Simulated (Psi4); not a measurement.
# ICl (iodine monochloride) at OMP2/def2-TZVP (core potential, density fitting for correlation)

Aim: the vertical singlet–triplet gap of ICl (iodine monochloride) at OMP2/def2-TZVP (core potential, density fitting for correlation), from 2 runs. 

The results are computed with Psi4 1.11.

4 further runs of the same task are left out: 4 that didn't finish.

## (1) The system as given

The species is ICl (2 atoms), meant as a singlet with charge 0. As SMILES, `ClI`. The coordinates come from a PBE0-D4/def2-TZVP relaxation.

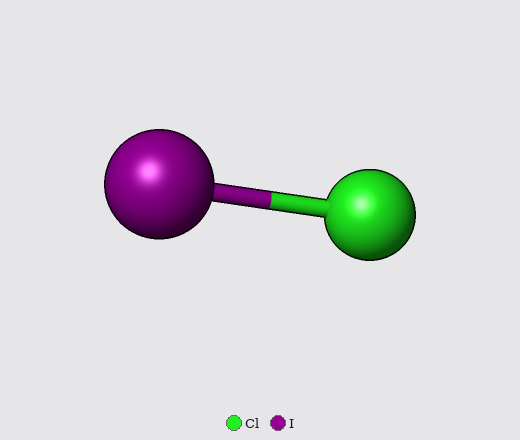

Viewed from a chosen angle; chlorine green, iodine purple.

## (2) A single-point energy at OMP2/def2-TZVP (core potential, density fitting for correlation)

calc.in reads:

```
memory 2.2 GB

molecule {
  0 1
  Cl     0.000000     0.000000    -0.002580
  I      0.000000     0.000000     2.309100
  symmetry c1
}

set reference rhf
set puream true
set e_convergence 1e-09
set d_convergence 1e-08
set scf_type pk
set num_frozen_docc 9

e_tot = energy('omp2/def2-TZVP')
print_variables()
```

On the command line:

```bash
$ psi4 -i calc.in -o calc.out -n 1
```

calc.out (excerpt; [...] marks lines left out):

```text
[...]
    !!!  WARNING: ECP capability is in beta. Please check occupations closely.  !!!
[...]
  Running in c1 symmetry.
[...]
  Nuclear repulsion =   97.288688112000813
[...]
  Multiplicity = 1
[...]
  Nalpha       = 21
  Nbeta        = 21
[...]
    Number of basis functions: 87
[...]
   @RHF iter   1:  -756.09958040461242   -2.91437e+00   5.35893e-03 ADIIS/DIIS
[...]
   @RHF iter  11:  -756.16562294581718   -1.10276e-11   4.80308e-09 DIIS
[...]
    Orbital Energies [Eh]
    ---------------------
    Doubly Occupied:
       1A   -104.861428     2A    -10.587958     3A     -8.054657
       4A     -8.052790     5A     -8.052790     6A     -7.785066
       7A     -5.643181     8A     -5.627749     9A     -5.627749
      10A     -2.339604    11A     -2.332691    12A     -2.332691
      13A     -2.315670    14A     -2.315670    15A     -1.119251
      16A     -0.888836    17A     -0.531806    18A     -0.511018
      19A     -0.511018    20A     -0.386105    21A     -0.386105
[...]
  @RHF Final Energy:  -756.16562294581718
   => Energetics <=
    Nuclear Repulsion Energy =             97.2886881120008127
    One-Electron Energy =               -1346.3809549703105404
    Two-Electron Energy =                 492.9266439124926933
    Total Energy =                       -756.1656229458171765
[...]
 Multipole Moments:
 ------------------------------------------------------------------------------------
     Multipole            Electronic (a.u.)      Nuclear  (a.u.)        Total (a.u.)
 ------------------------------------------------------------------------------------
 L = 1.  Multiply by 2.5417464519 to convert [e a0] to [Debye]
 Dipole X            :          0.0000001            0.0000000            0.0000001
 Dipole Y            :         -0.0000000            0.0000000           -0.0000000
 Dipole Z            :         35.1484382          -34.6282319            0.5202063
 Magnitude           :                                                    0.5202063
[...]
	Warning: cc_lambda option is changed to TRUE
	For this residual convergence, default PCG convergence is:     1.00e-07
[...]
	DF-MP2 Total Energy (a.u.)         :  -756.84413567130093
[...]
	DF-MP2 Total Energy (a.u.)         :  -756.85471475388260
[...]
	DF-OMP2 Total Energy (a.u.)        :  -756.85471475393524
[...]
```

It took 12 s on 1 thread of AMD EPYC 9R45 (Zen 5), shared host; peak memory 0.3 GiB.

## (3) The triplet at the same level

job.dat reads:

```
memory 2200 MB

molecule geom {
  0 3
  Cl     0.00000000     0.00000000    -0.00487549
  I      0.00000000     0.00000000     4.36356659
  units au
  symmetry c1
  no_reorient
  no_com
}

set basis def2-TZVP
set reference uhf
set puream true
set e_convergence 1e-09
set d_convergence 1e-08
set scf_type pk
set num_frozen_docc 9
set maxiter 100

energy("omp2")
```

On the command line:

```bash
$ psi4 -n 1 job.dat job.out
```

job.out (excerpt; [...] marks lines left out):

```text
[...]
    !!!  WARNING: ECP capability is in beta. Please check occupations closely.  !!!
[...]
  Running in c1 symmetry.
[...]
  Nuclear repulsion =   97.288688327990840
[...]
  Multiplicity = 3
[...]
  Nalpha       = 22
  Nbeta        = 20
[...]
    Number of basis functions: 87
[...]
   @UHF iter   1:  -756.02152262846209   -2.83637e+00   5.29116e-03 DIIS/ADIIS
[...]
   @UHF iter  14:  -756.08981171123730   -2.04636e-11   9.08431e-09 DIIS
[...]
   @S^2 Observed:                2.021763290E+00
[...]
  @UHF Final Energy:  -756.08981171123730
   => Energetics <=
    Nuclear Repulsion Energy =             97.2886883279908403
    One-Electron Energy =               -1346.5222437605261803
    Two-Electron Energy =                 493.1437437212979376
    Total Energy =                       -756.0898117112373029
  UHF NO Occupations:
  HONO-2 :   20  A 1.9953889
  HONO-1 :   21  A 1.0000000
[...]
 Multipole Moments:
 ------------------------------------------------------------------------------------
     Multipole            Electronic (a.u.)      Nuclear  (a.u.)        Total (a.u.)
 ------------------------------------------------------------------------------------
 L = 1.  Multiply by 2.5417464519 to convert [e a0] to [Debye]
 Dipole X            :          0.0000000            0.0000000            0.0000000
 Dipole Y            :          0.0000000            0.0000000            0.0000000
 Dipole Z            :       -108.0947501          109.0062814            0.9115313
 Magnitude           :                                                    0.9115313
[...]
	Warning: cc_lambda option is changed to TRUE
	For this residual convergence, default PCG convergence is:     1.00e-07
[...]
	DF-SCS-MP2 Total Energy (a.u.)     :  -756.69004498074639
	DF-SOS-MP2 Total Energy (a.u.)     :  -756.65734960874579
[...]
	DF-SCS-OMP2 Total Energy (a.u.)    :  -756.69997113925535
	DF-SOS-OMP2 Total Energy (a.u.)    :  -756.61974962913462
	DF-SCS(N)-OMP2 Total Energy (a.u.) :  -756.50420670954691
[...]
	DF-OMP2 Total Energy (a.u.)        :  -756.77056207714907
[...]
```

Run time: 26 s. Hardware: 1 thread of AMD EPYC 9R45 (Zen 5), shared host; peak memory 0.32 GiB.

## (4) Results

At OMP2/def2-TZVP (core potential, density fitting for correlation), 9 core orbitals frozen:

| quantity | value |
| --- | --- |
| singlet: total energy | -756.85471 Eh |
| singlet: HOMO energy (Hartree–Fock orbitals) | -10.51 eV |
| singlet: LUMO energy (Hartree–Fock orbitals) | 0.11 eV |
| singlet: HOMO–LUMO gap (Hartree–Fock orbitals) | 10.62 eV |
| singlet: correlation energy (9 core orbitals frozen) | -689.1 mEh |
| triplet: total energy | -756.77056 Eh |
| triplet: HOMO energy (Hartree–Fock orbitals) (highest over α and β) | -8.37 eV |
| triplet: LUMO energy (Hartree–Fock orbitals) (lowest over α and β) | -1.84 eV |
| triplet: correlation energy (9 core orbitals frozen) | -680.8 mEh |
| triplet: ⟨S²⟩ of the reference determinant | 2.022 |
| vertical energy of the triplet above the singlet | 2.290 eV |

At this shape the triplet lies 2.29 eV (221 kJ/mol) above the singlet.
